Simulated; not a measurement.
# ZrPbO₃ and HfPbO₃ side by side

ZrPbO₃ and HfPbO₃ in one structure type (Pm3̄m), both calculated with the LDA functional. They differ in one element alone, Zr and Hf, which stand in one column of the periodic table. Each panel has its zero at its own valence-band top.

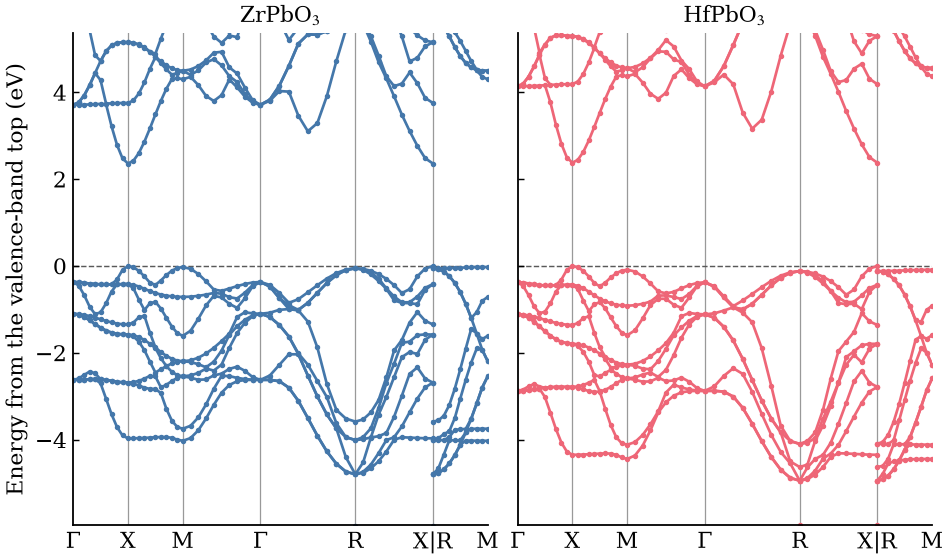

| compound | a (Å) | gap on the path (eV) | kind | valence top | conduction bottom |
| --- | --- | --- | --- | --- | --- |
| ZrPbO₃ | 4.11 | 2.36 | direct | X | X |
| HfPbO₃ | 4.08 | 2.38 | direct | X | X |

From ZrPbO₃ to HfPbO₃ the gap rises, from 2.36 to 2.38 eV. Both gaps are direct on this path. Spin–orbit coupling is left out, which matters most for the heaviest of them.

Run times and hardware (SCF and bands, LDA, 5 atoms, k-mesh 6×6×6, cutoff 420 eV), on shared hosts:

| formula | hardware | wall time |
| --- | --- | --- |
| ZrPbO3 | 4 threads of Arm Neoverse V2 | 2.5 s |
| HfPbO3 | 4 threads of AMD EPYC 7R43 (Zen 3) | 8.7 s |
